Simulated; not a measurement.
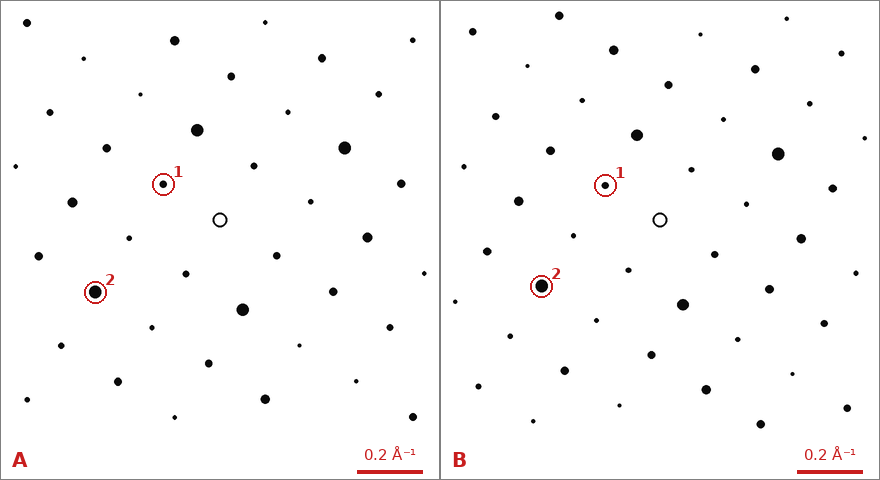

Kinematic electron diffraction patterns (200 kV, B = 0.5 Å², same scale) along [110] of the run's own cell, for the start and the end of one relaxation of Rb2SbF6 with DFT, PAW plane waves, pbe. k mesh 5×5×6. The start is a generated model structure, and the relaxation ends in the nearest stationary point of its symmetry, not necessarily the ground state. Spot 1 is 0 0 -1 and spot 2 is -2 2 -1 in both.

Start structure:

```yaml
crystal:
  lattice:
    - [5.86223, 0.00000, 0.00000]
    - [-2.93111, 5.07684, 0.00000]
    - [0.00000, 0.00000, 4.82475]
  atoms:
    - { symbol: Rb, position: [0.33330, 0.66670, 0.69500] }
    - { symbol: Rb, position: [0.66670, 0.33330, 0.30500] }
    - { symbol: F, position: [0.14400, 0.85600, 0.21300] }
    - { symbol: F, position: [0.14400, 0.28800, 0.21300] }
    - { symbol: F, position: [0.71200, 0.85600, 0.21300] }
    - { symbol: F, position: [0.85600, 0.14400, 0.78700] }
    - { symbol: F, position: [0.28800, 0.14400, 0.78700] }
    - { symbol: F, position: [0.85600, 0.71200, 0.78700] }
    - { symbol: Sb, position: [0.00000, 0.00000, 0.00000] }
```

Which pattern belongs to the start structure, and which to the relaxed one?

Answer. A is the start: its cell gives d(1) = 4.825 Å, d(2) = 2.246 Å and an angle of 62.3°. B is the relaxed structure, with d(1) = 4.997 Å (+3.6 %), d(2) = 2.390 Å (+6.4 %) and 61.4°.

What did the relaxation do to the structure and the energy?

Answer. The volume changed by +19.0 % to 18.99 Å³ an atom; with the mean shift removed, the atoms moved by up to 0.18 Å relative to the cell; the space group stayed P-3m1 (No. 164); the free energy fell by 600 meV an atom. Relaxed cell: a = 6.284 Å, b = 6.284 Å, c = 4.997 Å, α = 90.00°, β = 90.00°, γ = 120.00°.

The run behind this (9 atoms in its input) took 2.1 min (wall time) on 2 threads of Arm Neoverse V1, with a peak memory of 0.54 GiB. Launch command: `dft run input.yaml --threads 2 --pin off --max-ram 2560MiB --backend cpu --events-out ev --progress --plain --runs-dir out`. The host was shared, and the program was a development build.
